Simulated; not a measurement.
# The band structure of F-CC-F chair monolayer in an electric field

F-CC-F chair monolayer, a = 2.598 Å in the plane. Calculated with the PBE functional (a plane-wave cutoff of 420 eV and 24 × 24 × 1 k-points). The field stands at right angles to the layer. Each panel has its zero at its own valence-band top.

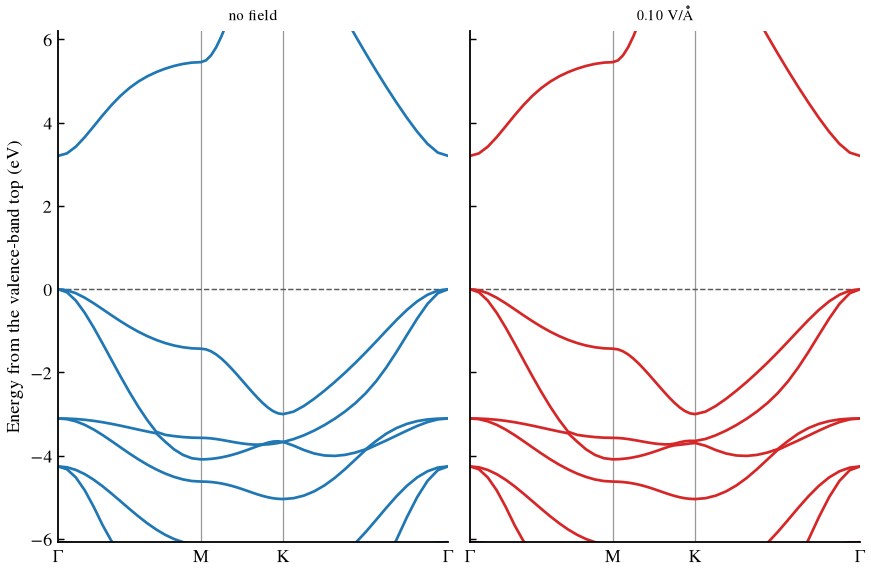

| field | gap on the path (eV) | smallest vertical gap (eV) | valence top | conduction bottom |
| --- | --- | --- | --- | --- |
| no field | 3.20 | 3.20 | Γ | Γ |
| 0.10 V/Å | 3.20 | 3.20 | Γ | Γ |

The gap on this path changes by less than 0.01 eV. Gaps from PBE tend to fall short of measured ones, often by a third or more.

Measured cost of the runs behind these results (PBE-D3(BJ), CF, 4 atoms, k-mesh 24×24×1, cutoff 420 eV), all on 2 threads of Arm Neoverse N1, shared host:

| run | wall time |
| --- | --- |
| SCF, bands and DOS | 19 s |
| SCF and bands | 21 s |
